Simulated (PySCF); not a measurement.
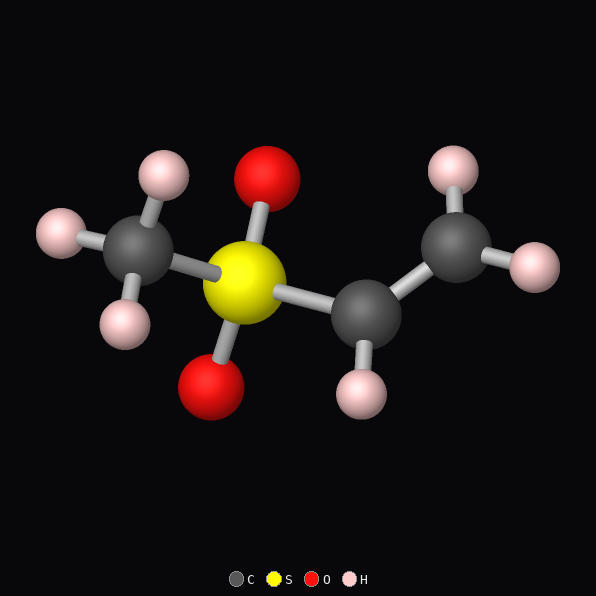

Simulated data, not a measurement (program: PySCF).

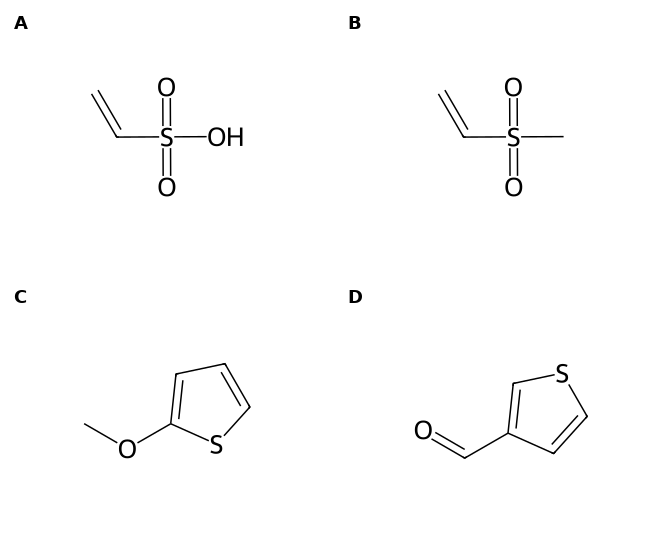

Question: The first picture shows one of the molecules drawn in the second. Which?

Answer: B, `C=CS(C)(=O)=O`.

Run times: 4 timed runs behind this (inputs of 10 to 13 atoms) needed 35 to 62 s of wall time each, on one thread of Intel Xeon at 2.3 GHz (where recorded). Some hosts were shared with other jobs, which can slow a run.
